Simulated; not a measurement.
# From HSE06 to G0W0: PbO (honeycomb monolayer), part 2 of 2

Wanted: the fundamental gap of PbO (honeycomb monolayer) with a many-body correction, and what it costs.

HSE06, then G0W0 on it, plane waves, PAW. Known limits of the many-body steps: not at the basis limit; coarse mesh for a sheet; no spin-orbit coupling.

So far. Step 2 (The starting point: HSE06): The gap is indirect, with the least direct gap 0.66 eV higher.

In doubt: masses and optical values from hybrid runs of this build are listed as unsure, which bears on the screening that GW takes from such a start.

## Step 3: G0W0 on the 6×6×1 mesh

Now the one-shot GW correction: screening in the RPA, then the self-energy of the levels asked for.

This step: G0W0 on HSE06, plane waves, PAW.

The input, input.yaml:

```yaml
crystal:
  lattice:
    - [3.616875005, 0.0, 0.0]
    - [-1.8084375025, 3.1323056367, 0.0]
    - [0.0, 0.0, 25.0]
  atoms:
    - { symbol: Pb, position: [0.3333333333, 0.6666666667, 0.4816239087] }
    - { symbol: O, position: [0.6666666667, 0.3333333333, 0.5183760913] }
  periodic: [true, true, false]
kpoints:
  mp_grid: { grid: [6, 6, 1] }
hamiltonian:
  xc: hse06
scf:
  occupations: { method: fixed }
gw:
  n_empty_bands: 175
  ecut_chi: 42.0
  qp_bands: [v2, c2]
  qp_kpoints: band_edges
  screening: { model: contour_deformation }
```

Started as:

```bash
dft run input.yaml --threads 4 --pin off --max-ram 13824MiB --backend cpu --events-out ev --progress --plain --runs-dir out
```

Numbers of over 12 decimals in the logs are rounded to 6 here.

The program printed:

```text
[...]
Crystal: 2 atoms, lattice volume = 283.229 Å³
Basis set: ecut = 420 eV, 5507 PW (Γ)
Bands: 14, of which v1, the nominal top of the filled ones, is band 10 counted from 1 (9 counted from 0)
Symmetry: 6 space group operations
[...]
k-points: 7 of 36 (time reversal used)
[...]
SCF iter   1: F=—  HF=-12472.900459 eV  |F-HF|=—  |Δ(HF+E_count)|=         —  Δρ=2.06e-3  dr2=1.84e-2  ethr=1.77e-3  ⟨swp⟩=16.3  Hψ=585  notcnv=0
[...]
SCF iter   4: F=-12472.899908 eV  HF=-12472.899967 eV  |F-HF|=5.96e-5  |Δ(HF+E_count)|=   6.08e-5  Δρ=2.48e-4  dr2=2.35e-4  ethr=1.04e-6  ⟨swp⟩=4.1  Hψ=547  notcnv=0  defer=5
SCF 1 stopped early in 4 iterations: F = -12472.899908 eV  dr2 = 2.35e-4
[...]
Frozen-core exchange: fock
SCF iter   1: F=—  HF=-12476.038058 eV  |F-HF|=—  |Δ(HF+E_count)|=         —  Δρ=3.76e-3  dr2=7.32e-2  ethr=1.18e-5  ⟨swp⟩=11.3  Hψ=560  notcnv=0
[...]
SCF iter   7: F=-12476.029630 eV  HF=-12476.029630 eV  |F-HF|=2.08e-7  |Δ(HF+E_count)|=   3.31e-6  Δρ=2.61e-5  dr2=2.03e-6  ethr=7.05e-8  ⟨swp⟩=3.1  Hψ=238  notcnv=0  defer=4
SCF 2 stopped early in 7 iterations: F = -12476.029630 eV  dr2 = 2.03e-6
[...]
hybrid outer 1: dexx = +9.230e-3 eV, tail = 1.87e-5 eV
[...]
Frozen-core exchange: fock
SCF iter   1: F=—  HF=-12476.029516 eV  |F-HF|=—  |Δ(HF+E_count)|=         —  Δρ=1.17e-5  dr2=5.98e-7  ethr=4.68e-7  ⟨swp⟩=2.4  Hψ=229  notcnv=0
[...]
SCF iter   2: F=-12476.029516 eV  HF=-12476.029516 eV  |F-HF|=4.68e-9  |Δ(HF+E_count)|=   3.94e-7  Δρ=6.01e-6  dr2=7.39e-8  ethr=1.71e-10  ⟨swp⟩=3.4  Hψ=674  notcnv=0  defer=15
SCF 3 converged in 2 iterations: F = -12476.029516 eV  dr2 = 7.39e-8
[...]
NSCF: frozen V_eff on 7 k-points
Exchange-term sweep: 0 of 7 (spin, k) points
Exchange-term sweep: 1 of 7 (spin, k) points
Exchange-term sweep: 2 of 7 (spin, k) points
Exchange-term sweep: 3 of 7 (spin, k) points
Exchange-term sweep: 4 of 7 (spin, k) points
Exchange-term sweep: 5 of 7 (spin, k) points
Exchange-term sweep: 6 of 7 (spin, k) points
Exchange-term sweep: 7 of 7 (spin, k) points
G₀W₀ screening: q 1/7
[... further progress lines ...]
[...]
Free energy (F): -12476.029516 eV
Frozen-core exchange: fock
[...]
Internal energy: -12476.029516 eV  (E = F + TS)
E sigma→0 (E₀):  -12476.029516 eV
Fermi energy:    -6.498044 eV
[...]
--- Band table (eV; the first three rows and the last of 7) ---
  k-point 0: bands = [... 6 lower, -13.3609, -8.0046, -8.0046, -7.1612, -3.8514, -1.3719]
  k-point 1: bands = [... 6 lower, -13.3468, -8.7356, -8.2279, -6.7897, -3.0937, -0.9418]
  k-point 2: bands = [... 6 lower, -13.5642, -9.1733, -8.6629, -6.6040, -2.4830, -1.0748]
  k-point 6: bands = [... 6 lower, -13.7065, -10.1574, -8.4667, -6.4980, -1.8173, -0.8802]
  the weakly bound empty levels are not read free of the cell's end (exact_exchange)
  guard bands above this table: 2 of the run's 14 bands. The solve was not asked for them (output.publish_guard_bands: true or output.eigenvalues: true publishes all)
--- G₀W₀: contour deformation, 6 samples at zero and on the imaginary axis and 3 off it, 36 q-points, 175 empty bands' worth ---
  eigenvalues of the whole cell's RPA ε∞ on this k-mesh (on a slab, of 1 + 4πα/V) = 1.1079, 1.6387, 1.6387; static W/v taken at q = 0 is 0.748751
  gw.qp_kpoints: band_edges: 7 of 7 stored k-points solved, in 1 pass; an edge of the gap read off the rows below is read off those points alone
    ik  band        ε_KS         Σx   Σc(E_QP)       V_xc       Z   E_QP_lin       E_QP  E_QP is
     0     9     -8.0046   -25.0335     3.8371   -21.3662  0.7353    -7.8354    -7.8347  root
     0    10     -7.1612   -23.2383     3.7221   -19.4543  0.7369    -7.2232    -7.2231  root
     0    11     -3.8514    -5.5768    -2.1552    -8.4755  0.8444    -3.0998    -3.1079  root
     0    12     -1.3719    -0.8189    -0.6568    -1.6091  0.9371    -1.2383    -1.2385  root
     1     9     -8.2279   -24.7005     3.8440   -21.0059  0.7323    -8.0791    -8.0785  root
     1    10     -6.7897   -23.2375     3.4874   -19.7098  0.7460    -6.8300    -6.8299  root
     1    11     -3.0937    -6.2543    -2.1462    -9.2310  0.8365    -2.2514    -2.2632  root
     1    12     -0.9418    -1.0073    -0.7257    -1.8954  0.9321    -0.7791    -0.7794  root
     2     9     -8.6629   -24.0631     3.8652   -20.3152  0.7244    -8.5459    -8.5455  root
     2    10     -6.6040   -22.2301     2.9948   -19.1323  0.7587    -6.7071    -6.7068  root
     2    11     -2.4830    -7.5277    -2.4384   -10.9159  0.8270    -1.5170    -1.5333  root
     2    12     -1.0748    -6.7383    -2.2869    -9.9084  0.8120    -0.1718    -0.1917  root
     3     9     -8.8752   -23.7540     3.8789   -19.9809  0.7184    -8.7699    -8.7694  root
     3    10     -6.6711   -21.0203     2.5201   -18.3052  0.7698    -6.8668    -6.8660  root
     3    11     -3.1534    -8.6657    -2.0927   -11.7369  0.8220    -2.1606    -2.1749  root
     3    12     -0.2232    -7.4878    -2.6566   -11.1428  0.7953     0.7917     0.7754  root
     4     9     -8.7768   -23.6852     3.8437   -19.9100  0.7208    -8.7085    -8.7082  root
     4    10     -6.5856   -22.5129     3.1208   -19.3142  0.7558    -6.6635    -6.6633  root
     4    11     -2.0156    -6.9205    -2.2091   -10.0413  0.8230    -1.0853    -1.1039  root
     4    12     -1.0035    -8.2347    -2.7271   -11.9922  0.8062     0.0545     0.0269  root
     5     9     -8.7065   -23.3342     4.1800   -19.1720  0.7026    -8.6887    -8.6887  root
     5    10     -6.5540   -21.0244     2.4734   -18.3768  0.7716    -6.7287    -6.7282  root
     5    11     -2.3876    -8.9936    -2.2155   -12.2371  0.8137    -1.3403    -1.3597  root
     5    12     -0.3326    -7.4856    -2.6310   -11.1083  0.8096     0.7009     0.6591  root
     6     9     -8.4667   -24.1155     4.4580   -19.7124  0.7006    -8.4119    -8.4117  root
     6    10     -6.4980   -20.1017     2.0518   -17.8248  0.7824    -6.7240    -6.7231  root
     6    11     -1.8173    -9.0711    -2.3681   -12.4575  0.8014    -0.7747    -0.7990  root
     6    12     -0.8802    -7.7258    -2.5236   -11.1894  0.8011     0.0839     0.0599  root
```

The job ended after 2.7 min (4 threads of Arm Neoverse V1, shared host; peak memory 1.6 GiB; 9.9 min of CPU time).

This step gave:

```
bands summed                                 : 185
plane waves in the screening matrix          : 153
q-points in the mesh                         : 36
G0W0 gap on the mesh                         : 3.555 eV
k of the valence top                         : 0.1667, 0.1667, 0
k of the conduction bottom                   : 0, 0, 0
starting gap on the mesh                     : 2.647 eV
Z at the valence top                         : 0.7558
Z at the conduction bottom                   : 0.8444
least direct G0W0 gap on the computed points : 4.115 eV
```

The gap on the mesh goes from 2.65 eV to 3.56 eV, a correction of +0.91 eV, though a band edge has moved to another state.

Limits: finite bands, cutoff and mesh; coarse mesh for a sheet; no spin-orbit coupling. v1 is the top filled band, c1 the lowest empty one. The levels before and after the correction (eV, zero at the valence-band top of each column):

|  | conduction bottom | valence top |
| --- | --- | --- |
| HSE06 | 2.65 | 0.00 |
| G0W0 | 3.56 | 0.00 |

|  | level | occupation | energy (eV) |
| --- | --- | --- | --- |
| HSE06 | Γ v2 | 2 | -1.507 |
| HSE06 | Γ v1 | 2 | -0.663 |
| HSE06 | Γ c1 | 0 | 2.647 |
| HSE06 | Γ c2 | 0 | 5.126 |
| HSE06 | (0.167 0.167 0) v2 | 2 | -2.279 |
| HSE06 | (0.167 0.167 0) v1 | 2 | -0.088 |
| HSE06 | (0.167 0.167 0) c1 | 0 | 4.482 |
| HSE06 | (0.167 0.167 0) c2 | 0 | 5.495 |
| G0W0 | Γ v2 | 2 | -1.171 |
| G0W0 | Γ v1 | 2 | -0.560 |
| G0W0 | Γ c1 | 0 | 3.555 |
| G0W0 | Γ c2 | 0 | 5.425 |
| G0W0 | (0.167 0.167 0) v2 | 2 | -2.045 |
| G0W0 | (0.167 0.167 0) v1 | 2 | 0.000 |
| G0W0 | (0.167 0.167 0) c1 | 0 | 5.559 |
| G0W0 | (0.167 0.167 0) c2 | 0 | 6.690 |

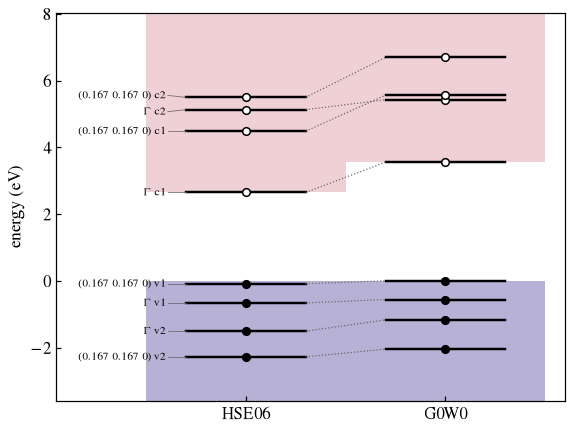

Levels before and after the correction. Shaded: valence and conduction bands. Filled marks are occupied levels, open marks empty ones.

How the two edges are built up, in eV (the quasiparticle level is the starting level plus Σx plus Σc less Vxc):

| run | edge | start | Σx | Σc | Vxc | Z | QP |
| --- | --- | --- | --- | --- | --- | --- | --- |
| G0W0 | valence top | -6.59 | -22.51 | 3.12 | -19.31 | 0.76 | -6.66 |
| G0W0 | conduction bottom | -3.85 | -5.58 | -2.16 | -8.48 | 0.84 | -3.11 |

For a hybrid start, Vxc holds its share of exact exchange. Where G0W0 reorders the edges (G0W0), the two states listed lie further apart at the start than the starting gap.

## Step 4: Outcome

```yaml
hse06_gap: 2.65 eV, indirect
g0w0_gap_on_the_mesh: 3.56 eV, from k = (0.167, 0.167, 0.000) to k = Γ
gw_settings: 6×6×1 mesh, 175 empty bands, screening to 42 eV
known_limits: not at the basis limit; coarse mesh for a sheet; no spin-orbit coupling
```

What this shows: G0W0 changes the gap by +0.91 eV, from 2.65 eV to 3.56 eV on the mesh. The two states that bound the G0W0 gap shift by −0.08 and +0.74 eV on the run's own scale; in a sheet such absolute shifts are far from their band limit. G0W0 reorders the edges: its gap runs from (0.167, 0.167, 0.000) to Γ, states that lie 2.73 eV apart in HSE06. Like for like they move by +0.82 eV; the correction varies over the zone, so a rigid shift is only rough here. Z is 0.76 and 0.84 at the edges, as usual for well-defined quasiparticles. The GW step took 2.7 min, about 2.7 times the 61 s of the HSE06 step. Bands and cutoff are finite, so the gap is not at the basis limit. The miss can reach some tenths of an eV and take either sign; the mesh is an error of its own. The mesh in the plane is coarse for a sheet; gap and any exciton binding can still move on denser ones. The many-body steps are scalar-relativistic: spin-orbit coupling is not in them.

[Paths, hosts, dates, memory and timing lines, banners, echoed tables and standing remarks are left out of the program output.]

[Logs are printed without paths, hosts, clocks, repeated set-up lines and the standing remarks that a program may print on its own settings, such as how far it seeks lower states.]

[Runs of the session that timed out or met a known fault of the program may be left out.]

[Cells called generated may have been cut or substituted from an entry of the Crystallography Open Database or the Materials Project.]

[Hosts, paths, dates, database ids (printed as entryN), source tags and the programs' standing remarks are cut or masked in the printed files.]
